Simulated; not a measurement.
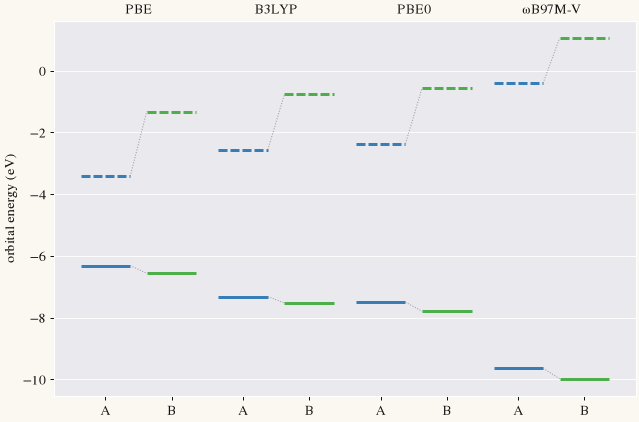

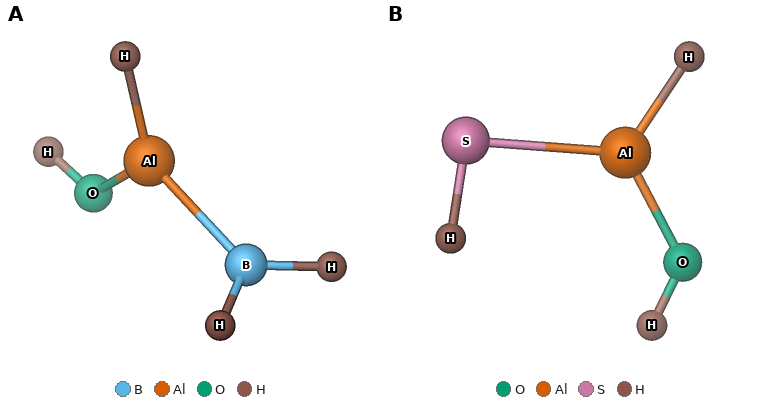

One change: A, AlBH₄O (SMILES [BH2][AlH][OH]), becomes B, AlH₃SO (SMILES [OH][AlH][SH]). BH₂ on Al is replaced by SH. HOMO (solid) and LUMO (dashed) computed in def2-TZVPP at PBE0-D4/def2-TZVP geometries, both minima by their frequencies, gas phase. Empty levels above zero depend strongly on the basis.

What does the change do to HOMO and LUMO?

PBE: the HOMO falls by 0.25 eV, the LUMO rises by 2.09 eV, and the separation goes from 2.90 to 5.24 eV. B3LYP: the HOMO falls by 0.20 eV, the LUMO rises by 1.79 eV, and the separation goes from 4.76 to 6.75 eV. PBE0: the HOMO falls by 0.29 eV, the LUMO rises by 1.80 eV, and the separation goes from 5.14 to 7.22 eV. ωB97M-V: the HOMO falls by 0.34 eV, the LUMO rises by 1.46 eV, and the separation goes from 9.24 to 11.04 eV.

Do the functionals agree on the effect?

They agree on the direction for both levels; the HOMO shift lies between −0.34 and −0.20 eV and the LUMO shift between 1.46 and 2.09 eV, while the separations themselves differ by up to 6.3 eV between functionals.
